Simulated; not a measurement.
## Single-point calculation of ScAs

The run: single-point calculation of ScAs (Fm-3m, 2 atoms in the cell). Method and program: DFT, PBEsol, plane waves, PAW, no spin polarisation.

The structure was built on a prototype by a generator; it need not be a known phase. Figures and captions count atoms from 1; the log counts them from 0 in places.

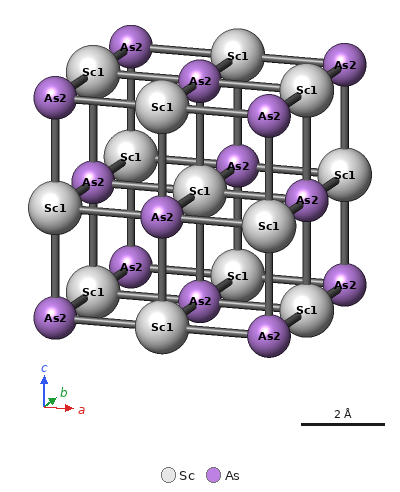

Figure 1. The structure (ball-and-stick view of the cell 4 times as large as that of the calculation, set on its symmetry axes, seen slightly off an axis; atoms are numbered from 1 in the order of the input).

## Key numbers

```csv
quantity,value
outcome,converged
space group (tolerance 0.01 Å),Fm-3m (225)
electrons treated,26
free energy,−6926.2361 eV
Fermi energy,10.854 eV
pressure,−2.72 GPa
largest force (length of the vector),under 0.001 eV/Å
hardware,"4 threads of Intel Xeon @ 2.70GHz, 189 GiB of memory available, shared host"
wall time,0.67 s (CPU time 1.7 s)
peak memory,0.33 GiB
```

Settings chosen away from the usual ones: basis.ecutwfc = "18.4 Ry", accuracy = "high", scf.occupations.method = "methfessel_paxton", scf.occupations.width = 0.001. These settings are looser than, or depart from, a standard set-up, so the numbers are not reference values for this system. Warnings of the run: the cutoff is below the recommended one.

## Input
```yaml
crystal:
  lattice:
    - [0.0, 2.7435020133, 2.7435020133]
    - [2.7435020133, 0.0, 2.7435020133]
    - [2.7435020133, 2.7435020133, 0.0]
  atoms:
    - { symbol: Sc, position: [0.5, 0.5, 0.5] }
    - { symbol: As, position: [0.0, 0.0, 0.0] }
basis:
  ecutwfc: "18.4 Ry"
  ecutrho_ratio: 4
kpoints:
  mp_grid: { grid: [10, 10, 10] }
hamiltonian:
  xc: pbesol
scf:
  occupations: { method: methfessel_paxton, width: 0.001 }
output:
  forces: true
  stress: true
accuracy: high
```

Run as:
```bash
dft run input.yaml --threads 4 --pin off --max-ram 9216MiB --backend cpu --events-out ev --progress --plain --runs-dir out
```

## Output
```
Warning: basis.ecutwfc = 250.34475346308957 eV is below the records' recommended 420 eV, and the density's cutoff is lower with it unless basis.ecutrho_ratio is high enough to keep the records' density cutoff: compare with a run at a higher cutoff
Warning: basis.ecutrho_ratio = 4 (ecutrho = 1001.3790138523583 eV) is below the records' recommended 1680 eV
Engine: dft, x86_64-unknown-linux-gnu
Pseudopotentials: kind: paw
Pseudopotential: Sc, paw, valence charge 11, recommended cutoff 420 eV (normal), Sc.paw
Pseudopotential: As, paw, valence charge 15, recommended cutoff 420 eV (normal), As.paw
Functional definition: PBEsol
  exchange = pbesol_x
  correlation = pbesol_c
Crystal: 2 atoms, lattice volume = 41.300 Å³
Basis set: ecut = 250.34475346308957 eV, 339 PW (Γ), exchange–correlation on 50×50×50 points (8 copies of the dense FFT grid, shifted against one another)
Bands: 17, of which v1, the nominal top of the filled ones, is band 13 counted from 1 (12 counted from 0)
Symmetry: 48 space group operations
Space group: Fm-3m (ITA 225), of the structure as read, at distance tolerance 3.5e-5 Å
k-points: 47 of 1000
Non-local potential: Sc, projectors of the file, l = 0: 3, l = 1: 2, l = 2: 3, l = 3: 1
Non-local potential: As, projectors of the file, l = 0: 2, l = 1: 2, l = 2: 3, l = 3: 1
PAW form: soft (Blöchl's): semilocal exchange-correlation on the pseudo side does not see the compensation charge
PAW frozen core: Sc, regenerated for the run's functional, and the local potential with it (the file was generated under x = pbe(κ = 0.804, μ = 0.2195149727645171), c = pbe(β = 0.06672455060314922))
PAW frozen core: As, regenerated for the run's functional, and the local potential with it (the file was generated under x = pbe(κ = 0.804, μ = 0.2195149727645171), c = pbe(β = 0.06672455060314922))
PAW one-centre angular grid: Sc, 590 points (default); XC on 64 Gauss nodes
PAW one-centre angular grid: As, 590 points (default); XC on 64 Gauss nodes
Initial density: superposition of atomic densities (neutral atoms: chi_scale 0, normalization atom), corrected by the library's trained network
Initial wavefunctions: pseudopotential atomic-orbital guess
Functional: x = pbesol(κ = 0.804, μ = 0.12345679012345678), c = pbesol(β = 0.046)
SCF iter   1: F=—  HF=-6926.321549 eV  |F-HF|=—  |Δ(HF+E_count)|=         —  Δρ=1.00e-2  dr2=1.86e-2  ethr=1.77e-3  ⟨swp⟩=4.1  Hψ=3155  notcnv=0
preconditioner: auto → none  [insulator: Δε(μ)=0.044 eV  Ē_g=6.847 eV  σ=0.001 eV  W_gap=1.00  n_scr=14 (ndim 8)  ℏωp=16.3 eV  f_vac=0.000  D(μ)=-0.00/eV (n_scr^D=0)  ε∞_Penn≈6.7]
SCF iter   2: F=—  HF=-6926.239957 eV  |F-HF|=—  |Δ(HF+E_count)|=   8.16e-2  S|Δr|=    0.00e0  Δρ=4.46e-3  dr2=5.59e-3  ethr=7.17e-5  ⟨swp⟩=2.0  Hψ=1971  notcnv=0  defer=3
SCF iter   3: F=—  HF=-6926.236181 eV  |F-HF|=—  |Δ(HF+E_count)|=   3.78e-3  S|Δr|=    0.00e0  Δρ=1.50e-3  dr2=3.75e-4  ethr=2.15e-5  ⟨swp⟩=2.0  Hψ=1545  notcnv=0  defer=3
SCF iter   4: F=—  HF=-6926.236062 eV  |F-HF|=—  |Δ(HF+E_count)|=   1.19e-4  S|Δr|=    0.00e0  Δρ=3.22e-4  dr2=2.35e-5  ethr=1.44e-6  ⟨swp⟩=2.0  Hψ=1536  notcnv=0  defer=3
SCF iter   5: F=—  HF=-6926.236058 eV  |F-HF|=—  |Δ(HF+E_count)|=   4.02e-6  S|Δr|=    0.00e0  Δρ=1.31e-5  dr2=3.73e-8  ethr=3.85e-10  ⟨swp⟩=3.0  Hψ=2893  notcnv=0
iter 6 met the thresholds in force, and the SCF goes on for the forces or the stress (scf.convergence.dr2_threshold)
SCF iter   6: F=-6926.236058 eV  HF=-6926.236058 eV  |F-HF|=3.66e-10  |Δ(HF+E_count)|=   2.13e-9  S|Δr|=    0.00e0  Δρ=1.94e-6  dr2=1.47e-9  ethr=1.44e-10  ⟨swp⟩=1.0  Hψ=2392  notcnv=0
SCF iter   7: F=-6926.236058 eV  HF=-6926.236058 eV  |F-HF|=8.19e-12  |Δ(HF+E_count)|=  2.78e-10  S|Δr|=    0.00e0  Δρ=2.14e-7  dr2=9.00e-12  ethr=1.00e-12  ⟨swp⟩=4.0  Hψ=3311  notcnv=0
SCF 1 converged in 7 iterations: F = -6926.236058 eV  dr2 = 9.00e-12
  greatest PAW one-centre occupation: 1.004 electrons in one spin orbital (limit 2), on the Sc atom at site 0 (counted from 0), in its partial waves of l = 1
SCF converged after 7 iterations
Stability not checked: this state was not tested for a lower state beside it, because cold or Methfessel-Paxton smearing, or corrected tetrahedra, fill the levels in a way that the test cannot read (fill_not_monotonic; see scf.lower_state_search)
Free energy (F): -6926.236058 eV
Harris-Foulkes:  -6926.236058 eV  (|F-HF|=8.19e-12)
Internal energy: -6926.236058 eV  (E = F + TS)
E sigma→0 (E₀):  -6926.236058 eV
Fermi energy:    10.854385 eV
Step filling:    the computed levels leave a gap of 0.0426 eV = 42.6 smearing widths at the electron count; against every level under it full and every level over it empty, smearing changes F+E_penalty+E_count by +2.31e-199 meV and its σ→0 estimate by -5.21e-197 meV
--- Per-component energies (eV) ---
  E_band       = -378.270415
  E_kinetic    = 366.725232
  E_local      = -2440.995404  (includes V_loc(G=0)·N_el)
  E_nonlocal   = -575.688165
  E_hartree    = 1195.298779
  E_xc         = -183.859237
  E_vxc        = -210.218183  (∫ρ·V_xc dr)
  E_paw        = -2735.384400  (= ΣΔE_a)
  E_vpaw       = 91.308974  (= ΣTr[D̂ρ^β])
  E_aug_tail   = -0.000485  (compensation charges beyond the density's cutoff)
  E_ewald      = -2553.427831
  E_core_change = 1.095454  (= ΣΔE_core)
  E_smearing   = 0.000000  (= −TS)
  E_closure    = 0.000000  (closes the sum)
  Σ components = -6926.236058   (vs F -6926.236058, Δ=0.00e0)
--- Forces (eV/Å), atoms counted from 1 ---
  atom   1  Sc     0.00000000    -0.00000000    -0.00000000
  atom   2  As    -0.00000000    -0.00000000    -0.00000000
  max |Σ_I F_I| component: 5.59e-29 eV/Å
--- Stress (GPa, compression-positive) ---
       -2.718532       0.000000       0.000000
        0.000000      -2.718532       0.000000
        0.000000      -0.000000      -2.718532
  P = ⅓ Tr σ = -2.7185 GPa (-27.185 kbar)
```
